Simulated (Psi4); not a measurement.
**CCSD/def2-SVP run of C2H2Cl2F2 (1,1-dichloro-2,2-difluoroethane)**

What is the energy change on altering one bond length of C2H2Cl2F2 (1,1-dichloro-2,2-difluoroethane) at CCSD/def2-SVP? 

The calculation is run with Psi4 1.11.

4 further runs of the same task are left out: 4 that didn't finish.

### Step 1. The molecule

C2H2Cl2F2: 8 atoms, total charge 0, spin state singlet. SMILES: `FC(F)C(Cl)Cl`. Geometry: relaxed at PBE0-D4/def2-TZVP. This is one conformer, not always the lowest.

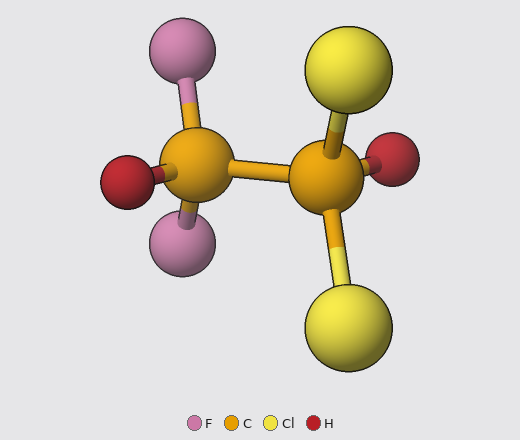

Viewed from a chosen angle; fluorine pink, carbon amber, chlorine yellow, hydrogen red.

### Step 2. The energy at CCSD/def2-SVP

input.in reads:

```
memory 2200 MB

molecule geom {
  F      0.77170746    -2.14922332     2.48459301
  C      1.27154002    -0.58857410     0.53345079
  F      2.43128384    -1.96578760    -1.26946132
  C     -1.20880111     0.43578974    -0.51313623
  Cl    -0.58502141     2.35917189    -3.15559696
  Cl    -2.80994716     2.11163666     1.87394691
  H      2.53393376     0.92129818     1.16531851
  H     -2.40471429    -1.12431146    -1.11911471
  units au
  symmetry c1
  no_reorient
  no_com
}

set basis def2-SVP
set puream true
set e_convergence 1e-09
set d_convergence 1e-08
set scf_type pk
set num_frozen_docc 14

energy('ccsd')
```

Started as:

```
$ psi4 -n 1 input.in input.out
```

input.out:

```text
[...]
  Running in c1 symmetry.
[...]
  Nuclear repulsion =  380.494885545789998
[...]
  Multiplicity = 1
[...]
  Nalpha       = 33
  Nbeta        = 33
[...]
    Number of basis functions: 102
[...]
   @RHF iter   1: -1194.16958195545044   -2.47952e-01   4.05440e-03 DIIS/ADIIS
[...]
   @RHF iter  11: -1194.25192347655911   -1.54614e-11   8.57463e-09 DIIS
[...]
    Orbital Energies [Eh]
    ---------------------
    Doubly Occupied:
       1A   -104.819646     2A   -104.819608     3A    -26.324086
       4A    -26.324056     5A    -11.441216     6A    -11.381894
       7A    -10.583740     8A    -10.583725     9A     -8.058749
      10A     -8.058733    11A     -8.054973    12A     -8.054963
      13A     -8.054905    14A     -8.054897    15A     -1.667355
      16A     -1.598754    17A     -1.222998    18A     -1.112571
      19A     -1.008791    20A     -0.885538    21A     -0.809100
      22A     -0.785496    23A     -0.759948    24A     -0.691038
      25A     -0.679243    26A     -0.653848    27A     -0.619445
      28A     -0.598012    29A     -0.572083    30A     -0.487077
      31A     -0.486595    32A     -0.461558    33A     -0.457118
[...]
  @RHF Final Energy: -1194.25192347655911
   => Energetics <=
    Nuclear Repulsion Energy =            380.4948855457899981
    One-Electron Energy =               -2409.1501021333551762
    Two-Electron Energy =                 834.4032931110059508
    Total Energy =                      -1194.2519234765591136
[...]
 Multipole Moments:
 ------------------------------------------------------------------------------------
     Multipole            Electronic (a.u.)      Nuclear  (a.u.)        Total (a.u.)
 ------------------------------------------------------------------------------------
 L = 1.  Multiply by 2.5417464519 to convert [e a0] to [Debye]
 Dipole X            :         28.3098758          -28.3818911           -0.0720152
 Dipole Y            :        -37.6692288           37.8489276            0.1796988
 Dipole Z            :         10.6606058          -10.6837745           -0.0231686
 Magnitude           :                                                    0.1949735
[...]
      * MP2 total energy                      = -1195.157727015158343
[...]
      * CCSD total energy                     = -1195.199681593828927
[...]
```

Run time: 79 s. Hardware: 1 thread of AMD EPYC 7R43 (Zen 3), shared host; peak memory 0.79 GiB.

### Step 3. The distorted shape, same level

c2h2cl2f2.py reads:

```python
import psi4

psi4.set_memory('2200 MB')
psi4.set_num_threads(1)
psi4.core.set_output_file('output.dat', False)

molecule = psi4.geometry("""
0 1
F      0.02318505    -4.45723843     5.65548731
C      0.52301761    -2.89658921     3.70434508
F      1.68276143    -4.27380271     1.90143298
C     -1.95732352    -1.87222537     2.65775806
Cl    -0.58502141     2.35917189    -3.15559696
Cl    -3.55846957    -0.19637845     5.04484121
H      1.78541135    -1.38671694     4.33621281
H     -3.15323670    -3.43232657     2.05177959
units bohr
symmetry c1
no_reorient
no_com
""")

psi4.set_options({
    'puream': True,
    'e_convergence': 1e-09,
    'd_convergence': 1e-08,
    'scf_type': 'pk',
    'num_frozen_docc': 14,
})

e = psi4.energy("ccsd/def2-SVP")
print(f'total energy {e:.8f} hartree = {e * 27.211386:.5f} eV')
```

Started as:

```
$ python c2h2cl2f2.py
```

output.dat:

```text
[...]
  Running in c1 symmetry.
[...]
  Nuclear repulsion =  315.052269480358461
[...]
  Multiplicity = 1
[...]
  Nalpha       = 33
  Nbeta        = 33
[...]
    Number of basis functions: 102
[...]
   @RHF iter   1: -1193.81979984083205   -6.37816e-01   5.34570e-03 DIIS/ADIIS
[...]
   @RHF iter  21: -1194.02574270273135   -1.43245e-11   5.09471e-09 DIIS
[...]
    Orbital Energies [Eh]
    ---------------------
    Doubly Occupied:
       1A   -104.908939     2A   -104.716187     3A    -26.371059
       4A    -26.357011     5A    -11.491301     6A    -11.470754
       7A    -10.670109     8A    -10.473587     9A     -8.144669
      10A     -8.141459    11A     -8.140777    12A     -7.948134
      13A     -7.945365    14A     -7.945358    15A     -1.706852
      16A     -1.636385    17A     -1.245715    18A     -1.070806
      19A     -0.956944    20A     -0.935736    21A     -0.847583
      22A     -0.822218    23A     -0.799189    24A     -0.727728
      25A     -0.712775    26A     -0.690171    27A     -0.654683
      28A     -0.610055    29A     -0.568532    30A     -0.538444
      31A     -0.379394    32A     -0.379146    33A     -0.318464
[...]
  @RHF Final Energy: -1194.02574270273135
   => Energetics <=
    Nuclear Repulsion Energy =            315.0522694803584614
    One-Electron Energy =               -2277.5049667577241053
    Two-Electron Energy =                 768.4269545746342374
    Total Energy =                      -1194.0257427027313497
[...]
 Multipole Moments:
 ------------------------------------------------------------------------------------
     Multipole            Electronic (a.u.)      Nuclear  (a.u.)        Total (a.u.)
 ------------------------------------------------------------------------------------
 L = 1.  Multiply by 2.5417464519 to convert [e a0] to [Debye]
 Dipole X            :         64.4118467          -65.0594892           -0.6476425
 Dipole Y            :         74.0423525          -75.2438128           -1.2014603
 Dipole Z            :       -142.2179404          144.6900461            2.4721057
 Magnitude           :                                                    2.8238722
[...]
      * MP2 total energy                      = -1194.988363931323875
[...]
      * CCSD total energy                     = -1195.039751971454962
```

The script printed:

```text
total energy -1195.03975197 hartree = -32518.68798 eV
```

It took 2.1 min on 1 thread of AMD EPYC 7R43 (Zen 3), shared host; peak memory 0.79 GiB.

### Step 4. Results

At CCSD/def2-SVP, 14 core orbitals frozen:

| quantity | value |
| --- | --- |
| first shape: total energy | -1195.19968 Eh |
| first shape: HOMO energy (Hartree–Fock orbitals) | -12.44 eV |
| first shape: LUMO energy (Hartree–Fock orbitals) | 4.59 eV |
| first shape: HOMO–LUMO gap (Hartree–Fock orbitals) | 17.03 eV |
| first shape: correlation energy (14 core orbitals frozen) | -947.8 mEh |
| first shape: T1 diagnostic | 0.010 |
| distorted shape: total energy | -1195.03975 Eh |
| distorted shape: HOMO energy (Hartree–Fock orbitals) | -8.67 eV |
| distorted shape: LUMO energy (Hartree–Fock orbitals) | -3.78 eV |
| distorted shape: HOMO–LUMO gap (Hartree–Fock orbitals) | 4.88 eV |
| distorted shape: correlation energy (14 core orbitals frozen) | -1014.0 mEh |
| distorted shape: T1 diagnostic | 0.056 |
| energy change with the C4–Cl5 bond stretched from 1.761 to 3.874 Å | 4.352 eV |

What this shows: One bond (distorted shape) is far stretched, which a spin-restricted single reference describes badly; a broken-symmetry solution may lie lower. With the C4–Cl5 bond stretched from 1.761 to 3.874 Å the energy rises by 4.35 eV (420 kJ/mol). The first shape isn't relaxed at this level, so the change isn't measured from a minimum. A restricted reference can't describe the breaking bond well at this length. The T1 diagnostic (distorted shape) of 0.056 is above the customary mark for such species, so a single reference may not serve.
